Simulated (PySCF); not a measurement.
**CCSD(T)/STO-3G run of LiI (Lithium Iodide)**

Aim: the vertical singlet–triplet gap of LiI (Lithium Iodide) at CCSD(T)/STO-3G, from 2 runs. 

The results are computed with PySCF 2.14.0.

18 further runs of the same task are left out: 5 that didn't finish, 13 set aside as unsound or not needed.

## Step 1: The structure to begin with

LiI: 2 atoms, total charge 0, spin state singlet. SMILES: `[Li][I]`. The bond length is the measured one.

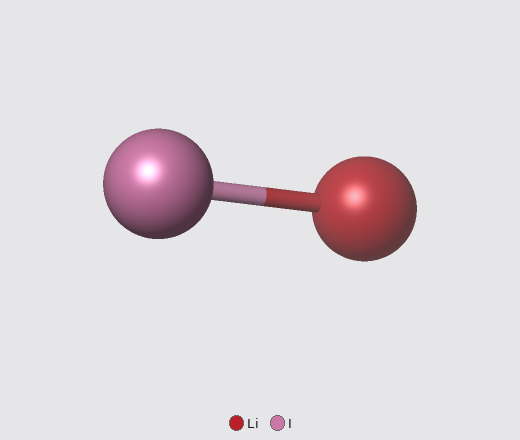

The structure, seen from a chosen angle (lithium red, iodine pink).

## Step 2: The energy at CCSD(T)/STO-3G

start.xyz reads:

```xyz
2

Li     0.000000     0.000000     0.000000
I      0.000000     0.000000     2.391924
```

run.py reads:

```python
from pyscf import gto, scf, cc

mol = gto.M(
    atom='start.xyz',
    max_memory=1860,
    verbose=4,
    basis='sto-3g',
)

hf = scf.RHF(mol)
hf.conv_tol = 1e-10
hf.kernel()
if not hf.converged:
    hf = hf.newton().run(hf.mo_coeff, hf.mo_occ)

mycc = cc.CCSD(hf, frozen=18)
mycc.kernel()
e_t = mycc.ccsd_t()
etot = mycc.e_tot + e_t
print(f'total energy: {etot:.8f} hartree')
```

Launch:

```sh
$ OMP_NUM_THREADS=1 python run.py
```

The log of the run:

```text
PySCF version 2.14.0

[INPUT] num. atoms = 2
[INPUT] num. electrons = 56
[INPUT] charge = 0
[INPUT] spin (= nelec alpha-beta = 2S) = 0
[INPUT] symmetry False subgroup None
[INPUT] Mole.unit = angstrom
[INPUT] Symbol           X                Y                Z      unit          X                Y                Z       unit  Magmom
[INPUT]  1 Li     0.000000000000   0.000000000000   0.000000000000 AA    0.000000000000   0.000000000000   0.000000000000 Bohr   0.0
[INPUT]  2 I      0.000000000000   0.000000000000   2.391924000000 AA    0.000000000000   0.000000000000   4.520081270774 Bohr   0.0

nuclear repulsion = 35.1763586703758
number of shells = 14
number of NR pGTOs = 96
number of NR cGTOs = 32
basis = sto-3g
ecp = {}

[... 35 lines left out ...]
converged SCF energy = -6858.11865540171
[... 12 lines left out ...]
Init t2, MP2 energy = -6858.13219032404  E_corr(MP2) -0.0135349223378119
[... 10 lines left out ...]
CCSD converged
[... 2 lines left out ...]
total energy: -6858.13683449 hartree
```

Run time: 0.64 s. Hardware: 1 thread of Arm Neoverse V2, shared host; peak memory 0.1 GiB.

## Step 3: The triplet at the same level

geometry.xyz reads:

```xyz
2
ILi
Li     0.000000     0.000000     0.000000
I      0.000000     0.000000     2.391924
```

input.py reads:

```python
from pyscf import gto, scf, cc

system = gto.Mole()
system.atom = 'geometry.xyz'
system.max_memory = 1860
system.verbose = 3
system.spin = 2
system.basis = 'sto-3g'
system.build()

hf = scf.UHF(system)
hf.conv_tol = 1e-10
hf.kernel()
if not hf.converged:
    hf = hf.newton().run(hf.mo_coeff, hf.mo_occ)

mycc = cc.CCSD(hf, frozen=18)
mycc.kernel()
e_t = mycc.ccsd_t()
etot = mycc.e_tot + e_t
print('Final energy', etot)
```

Launch:

```sh
$ OMP_NUM_THREADS=1 python input.py
```

The log of the run:

```text
WARN: HOMO -0.12459729462625 >= LUMO -0.630109306135401

converged SCF energy = -6858.01295259842  <S^2> = 2.0009109  2S+1 = 3.0006072
E(UCCSD) = -6858.01855442627  E_corr = -0.005601827846693737
UCCSD(T) correction = -0.000111612072527648
Final energy -6858.018666038343
```

Run time: 0.68 s. Hardware: 1 thread of Arm Neoverse V2, shared host; peak memory 0.1 GiB.

## Step 4: Summary of results

At CCSD(T)/STO-3G, 18 core orbitals frozen:

| quantity | value |
| --- | --- |
| singlet: total energy | -6858.13683 Eh |
| singlet: dipole moment (Hartree–Fock density) | 4.84 D |
| singlet: HOMO energy (Hartree–Fock orbitals) | -6.83 eV |
| singlet: LUMO energy (Hartree–Fock orbitals) | 1.95 eV |
| singlet: HOMO–LUMO gap (Hartree–Fock orbitals) | 8.78 eV |
| singlet: correlation energy (18 core orbitals frozen) | -18.2 mEh |
| singlet: (T) correction | -1.65 mEh |
| singlet: T1 diagnostic | 0.014 |
| triplet: total energy | -6858.01867 Eh |
| triplet: dipole moment (Hartree–Fock density) | 5.81 D |
| triplet: HOMO energy (Hartree–Fock orbitals) (highest over α and β) | -3.47 eV |
| triplet: LUMO energy (Hartree–Fock orbitals) (lowest over α and β) | -0.77 eV |
| triplet: correlation energy (18 core orbitals frozen) | -5.7 mEh |
| triplet: (T) correction | -0.11 mEh |
| triplet: ⟨S²⟩ of the reference determinant | 2.001 |
| triplet: T1 diagnostic | 0.004 |
| vertical energy of the triplet above the singlet | 3.216 eV |

In words: At this shape the triplet lies 3.22 eV (310 kJ/mol) above the singlet. In a minimal basis such a difference can be off by several eV, whatever the method. The triples (singlet) make up 9.1 % of the correlation energy. Relativity is left out (singlet) although the molecule holds a heavy atom. The triples (triplet) make up 2.0 % of the correlation energy. Relativity is left out (triplet) although the molecule holds a heavy atom.
